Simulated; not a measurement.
# Simulated STM of Co monolayer on Ir(111), started antiferromagnetic

Aim: Tersoff-Hamann images and vacuum spectra of Co monolayer on Ir(111), started antiferromagnetic.

Method: plane-wave DFT, PBE, built-in PAW, in the first sound run; inputs show where later runs differ.

In doubt: warnings of the run leave room for a lower electronic state, so energies may not be the lowest and differences between runs may mislead.

## Step 1: Set-up

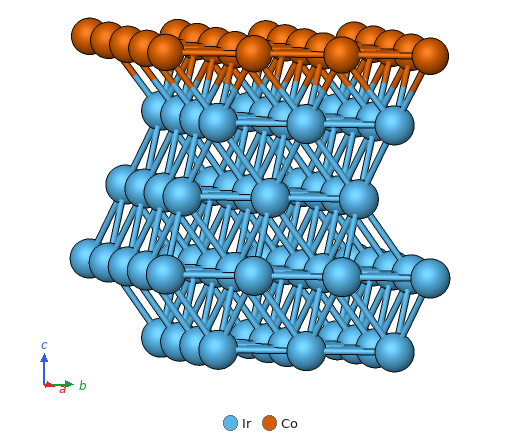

Start, viewed from the side, with the c axis up; iridium blue, cobalt orange. 2×3×1 cells are drawn. Some periodic images of atoms are drawn too.

The cell holds 10 atoms: 8 Ir and 2 Co. Its edges and angles: a = 5.431 Å, b = 2.715 Å, c = 25.727 Å, α = 90.0°, β = 90.0°, γ = 60.0°. Vacuum lies along c.

## Step 2: Relaxing the slab

The structure is relaxed first, because levels and dipoles at a surface follow the positions of the outer atoms.

input.yaml

```yaml
crystal:
  lattice:
    - [5.4305800795, 0.0, 0.0]
    - [1.3576450199, 2.3515101531, 0.0]
    - [0.0, 0.0, 25.7265878986]
  atoms:
    - { symbol: Ir, position: [0.33333333, 0.66666667, 0.3303974874] }
    - { symbol: Ir, position: [0.83333333, 0.66666667, 0.3303974874] }
    - { symbol: Ir, position: [0.0, 0.0, 0.4165738992] }
    - { symbol: Ir, position: [0.5, 0.0, 0.4165738992] }
    - { symbol: Ir, position: [0.16666667, 0.33333333, 0.502750311] }
    - { symbol: Ir, position: [0.66666667, 0.33333333, 0.502750311] }
    - { symbol: Ir, position: [0.33333333, 0.66666667, 0.5889267228] }
    - { symbol: Ir, position: [0.83333333, 0.66666667, 0.5889267228] }
    - { symbol: Co, position: [0.0, 0.0, 0.6696025126], spin: 3.0 }
    - { symbol: Co, position: [0.5, 0.0, 0.6696025126], spin: -3.0 }
magnetization:
  spin_polarized: true
kpoints:
  mp_grid: { grid: [6, 12, 1] }
hamiltonian:
  xc: pbe
scf:
  occupations: { method: fermi_dirac, width: 0.1 }
  convergence: { dr2_threshold: 1.0e-08 }
efield:
  axis: 3
  dipole_correction: true
  ramp_position: 0.97
  ramp_width: 0.06
relax:
  f_tol: 0.015
  max_steps: 90
  constraints: [{ sites: [0, 1, 2, 3] }]
output:
  write_potential: true
  write_density: true
  volumetric_format: npy
```

Launch:

```bash
dft run input.yaml --threads 4 --pin off --max-ram 6144MiB --backend cpu --events-out ev --progress --plain --runs-dir out
```

Numbers of over 12 decimals in the logs are rounded to 6 here.

The program printed:

```text
Engine: dft, aarch64-unknown-linux-gnu
Pseudopotentials: kind: paw
Pseudopotential: Ir, paw, valence charge 17, recommended cutoff 420 eV (normal), Ir.paw
Pseudopotential: Co, paw, valence charge 17, recommended cutoff 420 eV (normal), Co.paw
Functional definition: PBE
  parameter kappa = 0.804
  parameter beta = 0.066725
  exchange = pbe_x(kappa = kappa, mu = beta*pi^2/3)
  correlation = pbe_c(beta = beta)
Crystal: 10 atoms, lattice volume = 328.530 Å³
Basis set: ecut = 420 eV, 6423 PW (Γ), exchange–correlation on 80×40×360 points (8 copies of the dense FFT grid, shifted against one another)
Bands: 106, of which v1, the nominal top of the filled ones, is band 85 counted from 1 (84 counted from 0)
Symmetry: 2 space group operations
k-points: 25 of 72 (time reversal used)
Non-local potential: Ir, projectors of the file, l = 0: 3, l = 1: 2, l = 2: 2, l = 3: 1
Non-local potential: Co, projectors of the file, l = 0: 3, l = 1: 2, l = 2: 3, l = 3: 1
PAW form: soft (Blöchl's): semilocal exchange-correlation on the pseudo side does not see the compensation charge
PAW one-centre angular grid: Ir, 590 points (default); XC on 64 Gauss nodes
PAW one-centre angular grid: Co, 590 points (default); XC on 64 Gauss nodes
Initial density: superposition of atomic densities (neutral atoms: chi_scale 0, normalization atom)
Starting moments: Σ|m| = 6 μB on 2 of 10 sites
Initial wavefunctions: pseudopotential atomic-orbital guess
Functional: x = pbe(κ = 0.804, μ = 0.219515), c = pbe(β = 0.066725)
SCF iter   1: F=—  HF=-105730.341994 eV  |F-HF|=—  |Δ(HF+E_count)|=         —  Δρ=2.00e-2 (↑2.00e-2 ↓2.00e-2)  dr2=7.51e0  dr2_m=3.47e-1  M=-0.000 μB ∫|m|=5.467 μB  β_m=0.30  ethr=3.10e-3  p=0.000 e·Å  D=2.63e-7 V/Å  ΔV_dip=-0.00 eV  dr2_dipole=2.77e-1  V_vac-E_F(+/−)=6.59/6.59 eV  ⟨swp⟩=7.5  Hψ=23073  notcnv=0  defer=119
Mixer restart at iter 1: flushing history
efield: sawtooth ramp at fractional position 0.9700 (set: `efield.ramp_position`, or a place that a band, a saddle search or an elastic batch's reference lends), width 0.0600; the density the first Hamiltonian is built on has a dipole p = 0.000 e·Å; the dipole correction subtracts the counter field D = 2.63e-7 V/Å, which shifts the + side's vacuum level by -0.00 eV against the − side's; the planar-averaged density in the ramp window peaks in size at 1.3e-5 e/Å³
preconditioner: auto → LDOS  [metal: Δε(μ)=0.007 eV  Ē_g=7.095 eV  σ=0.100 eV  W_gap=0.02  n_scr=68 (ndim 8)  ℏωp=19.4 eV  f_vac=0.523  D(μ)=12.96/eV (n_scr^D=80)]
spin=Collinear: LDOS preconditioning applied to the charge; magnetization (m = ρ↑ − ρ↓) channel mixes plain (no charge-response kernel on spin).
SCF iter   2: F=—  HF=-105729.863802 eV  |F-HF|=—  |Δ(HF+E_count)|=   4.78e-1  Δρ=1.52e-2 (↑1.52e-2 ↓1.52e-2)  dr2=2.73e0  dr2_m=3.69e-1  M=-0.000 μB ∫|m|=5.299 μB  β_m=0.49  ethr=3.10e-3  p=0.016 e·Å  D=9.02e-3 V/Å  ΔV_dip=-0.23 eV  dr2_dipole=9.62e-2  V_vac-E_F(+/−)=5.99/6.23 eV  ⟨swp⟩=2.3  Hψ=7281  notcnv=0  defer=242
density mixer auto → msr1: a metal under ldos (density of states about μ 2.44 of a free-electron gas's, 68 screened modes)
SCF iter   3: F=—  HF=-105730.289661 eV  |F-HF|=—  |Δ(HF+E_count)|=   4.26e-1  Δρ=1.13e-2 (↑1.13e-2 ↓1.13e-2)  dr2=1.22e-1  dr2_m=3.61e-1  M=-0.001 μB ∫|m|=4.886 μB  β_m=0.75  ethr=1.61e-3  p=0.047 e·Å  D=2.60e-2 V/Å  ΔV_dip=-0.67 eV  dr2_dipole=1.34e-2  V_vac-E_F(+/−)=5.12/5.79 eV  ⟨swp⟩=2.5  Hψ=7920  notcnv=0  defer=242
SCF iter   4: F=—  HF=-105730.713588 eV  |F-HF|=—  |Δ(HF+E_count)|=         —  Δρ=1.64e-2 (↑1.63e-2 ↓1.64e-2)  dr2=5.91e-1  dr2_m=7.70e-1  M=-0.000 μB ∫|m|=4.097 μB  β_m=0.75  ethr=7.18e-5  p=0.049 e·Å  D=2.68e-2 V/Å  ΔV_dip=-0.69 eV  dr2_dipole=2.06e-1  V_vac-E_F(+/−)=4.88/5.57 eV  ⟨swp⟩=3.2  Hψ=12654  notcnv=0  defer=242
SCF iter   5: F=—  HF=-105730.704766 eV  |F-HF|=—  |Δ(HF+E_count)|=   8.82e-3  Δρ=4.19e-3 (↑4.19e-3 ↓4.19e-3)  dr2=3.02e-2  dr2_m=4.91e-2  M=0.001 μB ∫|m|=4.049 μB  β_m=0.85  ethr=7.18e-5  p=0.048 e·Å  D=2.64e-2 V/Å  ΔV_dip=-0.68 eV  dr2_dipole=2.09e-4  V_vac-E_F(+/−)=4.81/5.49 eV  ⟨swp⟩=2.0  Hψ=8305  notcnv=0  defer=244
SCF iter   6: F=—  HF=-105730.710697 eV  |F-HF|=—  |Δ(HF+E_count)|=   5.93e-3  Δρ=1.20e-3 (↑1.20e-3 ↓1.20e-3)  dr2=2.16e-2  dr2_m=3.03e-3  M=0.001 μB ∫|m|=3.965 μB  β_m=0.86  ethr=1.78e-5  p=0.052 e·Å  D=2.87e-2 V/Å  ΔV_dip=-0.74 eV  dr2_dipole=7.08e-3  V_vac-E_F(+/−)=4.77/5.51 eV  ⟨swp⟩=2.6  Hψ=11001  notcnv=0  defer=252
SCF iter   7: F=—  HF=-105730.709096 eV  |F-HF|=—  |Δ(HF+E_count)|=   1.60e-3  Δρ=4.87e-4 (↑4.87e-4 ↓4.83e-4)  dr2=3.37e-3  dr2_m=3.15e-5  M=0.001 μB ∫|m|=3.965 μB  β_m=0.68  ethr=1.27e-5  p=0.053 e·Å  D=2.91e-2 V/Å  ΔV_dip=-0.75 eV  dr2_dipole=2.30e-4  V_vac-E_F(+/−)=4.76/5.51 eV  ⟨swp⟩=3.2  Hψ=11253  notcnv=0  defer=252
SCF iter   8: F=—  HF=-105730.708235 eV  |F-HF|=—  |Δ(HF+E_count)|=   8.60e-4  Δρ=1.11e-4 (↑1.09e-4 ↓1.11e-4)  dr2=4.62e-5  dr2_m=1.80e-5  M=0.000 μB ∫|m|=3.963 μB  β_m=0.76  ethr=1.98e-6  p=0.054 e·Å  D=2.95e-2 V/Å  ΔV_dip=-0.76 eV  dr2_dipole=1.07e-7  V_vac-E_F(+/−)=4.75/5.51 eV  ⟨swp⟩=2.2  Hψ=8352  notcnv=0  defer=252
SCF iter   9: F=—  HF=-105730.708323 eV  |F-HF|=—  |Δ(HF+E_count)|=   8.80e-5  Δρ=5.86e-5 (↑5.76e-5 ↓5.86e-5)  dr2=3.51e-5  dr2_m=6.37e-6  M=0.000 μB ∫|m|=3.960 μB  β_m=0.79  ethr=2.72e-8  p=0.054 e·Å  D=2.97e-2 V/Å  ΔV_dip=-0.76 eV  dr2_dipole=6.71e-6  V_vac-E_F(+/−)=4.75/5.51 eV  ⟨swp⟩=3.0  Hψ=11557  notcnv=0  defer=252
SCF iter  10: F=—  HF=-105730.708327 eV  |F-HF|=—  |Δ(HF+E_count)|=   3.46e-6  Δρ=2.51e-5 (↑2.51e-5 ↓2.48e-5)  dr2=6.08e-6  dr2_m=9.56e-7  M=0.000 μB ∫|m|=3.959 μB  β_m=0.89  ethr=2.06e-8  p=0.054 e·Å  D=2.98e-2 V/Å  ΔV_dip=-0.77 eV  dr2_dipole=1.38e-6  V_vac-E_F(+/−)=4.74/5.51 eV  ⟨swp⟩=2.2  Hψ=8728  notcnv=0  defer=252
SCF iter  11: F=—  HF=-105730.708330 eV  |F-HF|=—  |Δ(HF+E_count)|=   3.22e-6  Δρ=1.46e-5 (↑1.44e-5 ↓1.46e-5)  dr2=2.11e-6  dr2_m=2.43e-7  M=0.000 μB ∫|m|=3.960 μB  β_m=0.89  ethr=3.57e-9  p=0.054 e·Å  D=2.98e-2 V/Å  ΔV_dip=-0.77 eV  dr2_dipole=2.45e-10  V_vac-E_F(+/−)=4.75/5.51 eV  ⟨swp⟩=2.7  Hψ=10177  notcnv=0  defer=252
SCF iter  12: F=—  HF=-105730.708330 eV  |F-HF|=—  |Δ(HF+E_count)|=   3.77e-7  Δρ=9.73e-6 (↑9.54e-6 ↓9.73e-6)  dr2=9.15e-7  dr2_m=1.50e-7  M=-0.000 μB ∫|m|=3.960 μB  β_m=0.87  ethr=1.24e-9  p=0.054 e·Å  D=2.98e-2 V/Å  ΔV_dip=-0.77 eV  dr2_dipole=2.53e-8  V_vac-E_F(+/−)=4.75/5.51 eV  ⟨swp⟩=2.9  Hψ=10590  notcnv=0  defer=252
[...]
SCF iter   5: F=—  HF=-105730.750303 eV  |F-HF|=—  |Δ(HF+E_count)|=   1.08e-4  Δρ=7.93e-5 (↑7.93e-5 ↓7.93e-5)  dr2=2.45e-5  dr2_m=1.74e-5  M=-0.000 μB ∫|m|=3.885 μB  β_m=0.62  ethr=4.42e-7  p=0.054 e·Å  D=3.00e-2 V/Å  ΔV_dip=-0.77 eV  dr2_dipole=1.10e-5  V_vac-E_F(+/−)=4.74/5.51 eV  ⟨swp⟩=2.2  Hψ=7696  notcnv=0  defer=242
SCF iter   6: F=—  HF=-105730.750305 eV  |F-HF|=—  |Δ(HF+E_count)|=   1.65e-6  Δρ=1.96e-5 (↑1.96e-5 ↓1.96e-5)  dr2=2.49e-6  dr2_m=7.93e-7  M=-0.000 μB ∫|m|=3.885 μB  β_m=0.55  ethr=1.44e-8  p=0.055 e·Å  D=3.01e-2 V/Å  ΔV_dip=-0.77 eV  dr2_dipole=8.84e-8  V_vac-E_F(+/−)=4.74/5.51 eV  ⟨swp⟩=2.7  Hψ=9422  notcnv=0  defer=242
SCF iter   7: F=—  HF=-105730.750305 eV  |F-HF|=—  |Δ(HF+E_count)|=   2.75e-7  Δρ=7.49e-6 (↑7.49e-6 ↓7.49e-6)  dr2=3.48e-7  dr2_m=1.38e-7  M=-0.000 μB ∫|m|=3.885 μB  β_m=0.61  ethr=1.47e-9  p=0.055 e·Å  D=3.01e-2 V/Å  ΔV_dip=-0.77 eV  dr2_dipole=1.02e-7  V_vac-E_F(+/−)=4.74/5.51 eV  ⟨swp⟩=2.4  Hψ=10281  notcnv=0  defer=242
SCF iter   8: F=—  HF=-105730.750305 eV  |F-HF|=—  |Δ(HF+E_count)|=   9.46e-8  Δρ=4.00e-6 (↑3.99e-6 ↓4.00e-6)  dr2=1.68e-7  dr2_m=3.05e-8  M=-0.000 μB ∫|m|=3.886 μB  β_m=0.60  ethr=2.04e-10  p=0.055 e·Å  D=3.01e-2 V/Å  ΔV_dip=-0.77 eV  dr2_dipole=2.06e-8  V_vac-E_F(+/−)=4.74/5.51 eV  ⟨swp⟩=2.7  Hψ=10584  notcnv=0  defer=242
SCF iter   9: F=—  HF=-105730.750305 eV  |F-HF|=—  |Δ(HF+E_count)|=   4.76e-9  Δρ=2.02e-6 (↑2.02e-6 ↓2.02e-6)  dr2=2.46e-8  dr2_m=8.95e-9  M=-0.000 μB ∫|m|=3.886 μB  β_m=0.59  ethr=9.89e-11  p=0.055 e·Å  D=3.01e-2 V/Å  ΔV_dip=-0.78 eV  dr2_dipole=8.60e-10  V_vac-E_F(+/−)=4.74/5.51 eV  ⟨swp⟩=2.2  Hψ=8139  notcnv=0  defer=242
SCF iter  10: F=—  HF=-105730.750305 eV  |F-HF|=—  |Δ(HF+E_count)|=   8.12e-9  Δρ=8.41e-7 (↑8.41e-7 ↓8.41e-7)  dr2=1.76e-9  dr2_m=1.24e-9  M=-0.000 μB ∫|m|=3.886 μB  β_m=0.79  ethr=1.44e-11  p=0.055 e·Å  D=3.01e-2 V/Å  ΔV_dip=-0.78 eV  dr2_dipole=2.36e-11  V_vac-E_F(+/−)=4.74/5.51 eV  ⟨swp⟩=3.1  Hψ=9879  notcnv=0  defer=242
SCF iter  11: F=-105730.750305 eV  HF=-105730.750305 eV  |F-HF|=9.26e-9  |Δ(HF+E_count)|=   1.80e-8  Δρ=5.36e-7 (↑5.29e-7 ↓5.36e-7)  dr2=7.22e-9  dr2_m=4.39e-10  M=0.000 μB ∫|m|=3.886 μB  ethr=1.03e-12  p=0.055 e·Å  D=3.01e-2 V/Å  ΔV_dip=-0.78 eV  dr2_dipole=2.85e-9  V_vac-E_F(+/−)=4.74/5.51 eV  ⟨swp⟩=6.2  Hψ=34945  notcnv=0
SCF 4 converged in 11 iterations: F = -105730.750305 eV  dr2 = 7.22e-9
relax step   4: F+E_penalty+E_count = -105730.75030522 eV  Δ(F+E_penalty+E_count) = -1.505e-3 eV  max|allowed force component| = 1.180e-2 eV/Å  Δτ_max = 0.0170 Å  (11 SCF iters, accepted)
NSCF: frozen V_eff on 25 k-points
the band table was solved once a step of the walk had ended and its energy, with any forces and stress, was formed, with the checks that follow a solve (27959 applications of the Hamiltonian). They found nothing against the state; the energy, forces and stress were not computed again (output.eigenvalues in the input reference)
WARN: The output density's exchange-correlation potential varies sharply where the density is thin. Do not read a vacuum level from v_tot or v_xc, or from such a field of the output density. On a cell that repeats whose density bears no net charge and no dipole along the vacuum's axis use v_es (v_loc + v_h of the components); under efield.dipole_correction with no amplitude use v_es + v_field, which holds any externa [...]
WARN: an SCF from ferromagnetic starting moments (0.00, 0.00, 0.00, 0.00, 0.00, 0.00, 0.00, 0.00, -3.00, -3.00 Bohr magnetons, atom by atom) was not made, by what the run has read of turns of its moments that order reads lower: the deck asks for what bars it, or types moments that do (magnetization.spin_polarized, in the input reference, names some of the keys), or the run goes by scf.lower_state_search: light, the default, which as a rule tries one only behind a close that has lost an order of both signs, or on which an open d or half-filled 4f shell of a PAW file has lost a moment that was set nearer to Hund's than to what is left; [rest of the remark cut]
SCF converged after 11 iterations
Magnetization: 0.0000 μB (85.0000 up, 85.0000 down)
Absolute magnetization: 3.8894 μB (∫|ρ↑−ρ↓|, with the PAW one-centre terms)
Spin contamination: 1.5116 ħ² per cell (⟨S²⟩ above its minimum at these occupations)
Per-site moments (μB) at R_I (Å): [(0.046844, 1.120057), (-0.046844, 1.120057), (-0.00728279, 1.120057), (0.00728279, 1.120057), (0.060419, 1.120057), (-0.060419, 1.120057), (-0.035134, 1.050762), (0.035134, 1.050762), (1.622554, 1.050762), (-1.622553, 1.050762)]
Free energy (F): -105730.750305 eV
Harris-Foulkes:  -105730.750305 eV  (|F-HF|=9.26e-9)
Internal energy: -105730.335606 eV  (E = F + TS)
E sigma→0 (E₀):  -105730.542956 eV
Entropy (-TS):   -0.414699 eV (-41.470 meV/atom)
Fermi energy:    7.125574 eV
Dipole field:    D = 0.030182 V/Å  (p = 0.054797 e·Å, saw-weighted, corrected)
Work function:   Φ+ = 4.7364 eV   Φ− = 5.5129 eV
Levels:          The Fermi level and band energies are counted from a zero that moves with the ramp; work functions are not
--- Per-component energies (eV) ---
  E_band       = -4037.357467
  E_kinetic    = 5874.069459
  E_local      = -309489.612365  (includes V_loc(G=0)·N_el)
  E_nonlocal   = 1498.955150
  E_hartree    = 151858.294600
  E_xc         = -2452.745181
  E_vxc        = -2798.772889  (∫ρ·V_xc dr)
  E_paw        = -76821.190777  (= ΣΔE_a)
  E_vpaw       = -2838.293357  (= ΣTr[D̂ρ^β])
  E_aug_tail   = 0.000614  (compensation charges beyond the density's cutoff)
  E_efield     = 0.000827  (sawtooth field / dipole correction)
  E_vefield    = -0.286069  (∫n·V_field dr)
  E_ewald      = 123801.892067
  E_smearing   = -0.414699  (= −TS)
  E_closure    = 0.000000  (closes the sum)
  Σ components = -105730.750305   (vs F -105730.750305, Δ=0.00e0)
--- Forces (eV/Å), atoms counted from 1 ---
  atom   1  Ir     0.00020974    -0.00012109     0.16652211
  atom   2  Ir     0.00020977    -0.00012111     0.16652212
  atom   3  Ir    -0.00037619     0.00021719    -0.15918043
  atom   4  Ir    -0.00037625     0.00021723    -0.15918049
  atom   5  Ir     0.00059031    -0.00034082    -0.01179565
  atom   6  Ir     0.00059027    -0.00034079    -0.01179566
  atom   7  Ir    -0.00228654     0.00132013     0.00613154
  atom   8  Ir    -0.00228594     0.00131979     0.00613164
  atom   9  Co     0.00186105    -0.00107448    -0.00168974
  atom  10  Co     0.00186098    -0.00107444    -0.00169032
  max |Σ_I F_I| component: 2.49e-5 eV/Å
--- Band table (eV; the first three rows and the last of 50) ---
  k-point 0 ↑: bands = [... 81 lower, 6.7465, 6.8059, 6.9809, 7.3353, 7.3502, 7.3696, 7.5737, 7.6554, ... 17 higher]
  k-point 1 ↑: bands = [... 81 lower, 6.5019, 6.5974, 6.7669, 7.0186, 7.0825, 7.3396, 7.5063, 7.5761, ... 17 higher]
  k-point 2 ↑: bands = [... 81 lower, 6.2893, 6.4557, 6.5386, 6.6710, 6.7899, 6.9524, 7.3014, 7.3966, ... 17 higher]
  k-point 24 ↓: bands = [... 81 lower, 6.6101, 6.7849, 7.3579, 7.3772, 7.9219, 7.9631, 8.0387, 8.3597, ... 17 higher]
--- Relaxed structure (4 steps of the walk, 4 accepted, 0 SCFs on fresh bases) ---
  F+E_penalty+E_count = -105730.75030522 eV   max|allowed force component| = 1.180e-2 eV/Å
  atoms:
    - { symbol: Ir, position: [0.33333333, 0.66666667, 0.3303974874] }
    - { symbol: Ir, position: [0.83333333, 0.66666667, 0.3303974874] }
    - { symbol: Ir, position: [0.0, 0.0, 0.416574] }
    - { symbol: Ir, position: [0.500000, 0.0, 0.416574] }
    - { symbol: Ir, position: [0.166168, 0.333832, 0.503170] }
    - { symbol: Ir, position: [0.666168, 0.333832, 0.503170] }
    - { symbol: Ir, position: [0.332887, 0.667113, 0.591186] }
    - { symbol: Ir, position: [0.832887, 0.667113, 0.591186] }
    - { symbol: Co, position: [0.00197439, -0.00197439, 0.669572] }
    - { symbol: Co, position: [0.501974, -0.00197439, 0.669572] }
```

Run time: 5.2 min. Hardware: 4 threads of Arm Neoverse V1, shared host; peak memory 1.8 GiB.

Relaxation path:

```
step  energy less that of the first step (eV)  largest force component (eV/Å)
   1                                   0.0000                          0.7465
   2                                  -0.0179                          0.2350
   3                                  -0.0405                          0.0880
   4                                  -0.0420                          0.0118
```

Forces are held to the 2 operations that the run works with; a distortion that breaks them can't arise in this run.

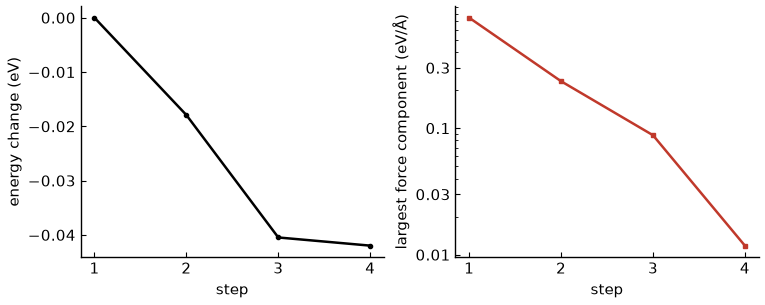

Energy and largest force along the relaxation.

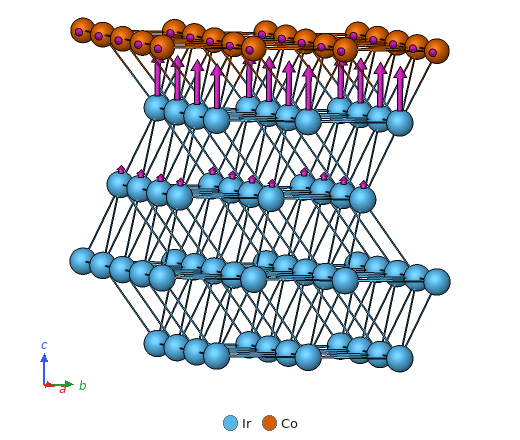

Displacements in the relaxation, exaggerated; the longest in the cell stands for 0.06 Å. 2×3×1 cells are drawn. Some periodic images of atoms are drawn too.

The atoms that moved most (Å):

```
atom      dx      dy      dz  length
 Ir7  -0.002   0.001   0.058   0.058
 Ir8  -0.002   0.001   0.058   0.058
 Ir5  -0.002   0.001   0.011   0.011
 Ir6  -0.002   0.001   0.011   0.011
Co10   0.008  -0.005  -0.001   0.009
 Co9   0.008  -0.005  -0.001   0.009
```

The relaxed structure:

```cif
data_structure
_symmetry_space_group_name_H-M 'P 1'
_symmetry_Int_Tables_number 1
_cell_length_a 5.4306
_cell_length_b 2.7153
_cell_length_c 25.7266
_cell_angle_alpha 90.000
_cell_angle_beta 90.000
_cell_angle_gamma 60.000
_cell_volume 328.53
loop_
_atom_site_label
_atom_site_type_symbol
_atom_site_fract_x
_atom_site_fract_y
_atom_site_fract_z
_atom_site_occupancy
Ir1 Ir 0.33333 0.66667 0.33040 1
Ir2 Ir 0.83333 0.66667 0.33040 1
Ir3 Ir 0.00000 0.00000 0.41657 1
Ir4 Ir 0.50000 0.00000 0.41657 1
Ir5 Ir 0.16617 0.33383 0.50317 1
Ir6 Ir 0.66617 0.33383 0.50317 1
Ir7 Ir 0.33289 0.66711 0.59119 1
Ir8 Ir 0.83289 0.66711 0.59119 1
Co9 Co 0.00197 0.99803 0.66957 1
Co10 Co 0.50197 0.99803 0.66957 1
```

Numbers from this step:

```
energy at zero smearing        : -105730.5430 eV
work function, upper face      : 4.736 eV
work function, lower face      : 5.513 eV
dipole along the normal        : 0.05480 e·Å
step between the vacuum levels : -0.7765 eV
```

Site moment by atom:

```
atom  site moment (μB)
 Ir1              0.05
 Ir2             -0.05
 Ir3             -0.01
 Ir4              0.01
 Ir5              0.06
 Ir6             -0.06
 Ir7             -0.04
 Ir8              0.04
 Co9              1.62
Co10             -1.62
```

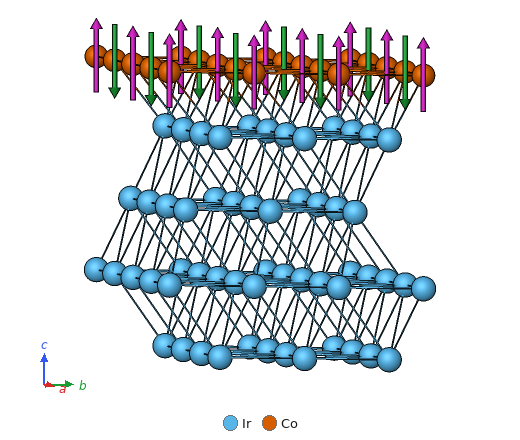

Site moment as arrows, the longest 1.62 μB. Up and down stand for the sign. Arrows give size and sign along the axis of quantisation, drawn up and down the page. The two directions have two colours. 2×3×1 cells are drawn. Some periodic images of atoms are drawn too.

The relaxation took 4 steps and lowered the energy by 0.042 eV; the largest force on the free atoms ends at 0.012 eV/Å.

The work function of the upper face is 4.74 eV.

[end of part 1 of 3]

[Logs are printed without paths, hosts, clocks, repeated set-up lines and the standing remarks that a program may print on its own settings, such as how far it seeks lower states.]

[Hosts, paths, dates, database ids (printed as entryN), source tags and the programs' standing remarks are cut or masked in the printed files.]
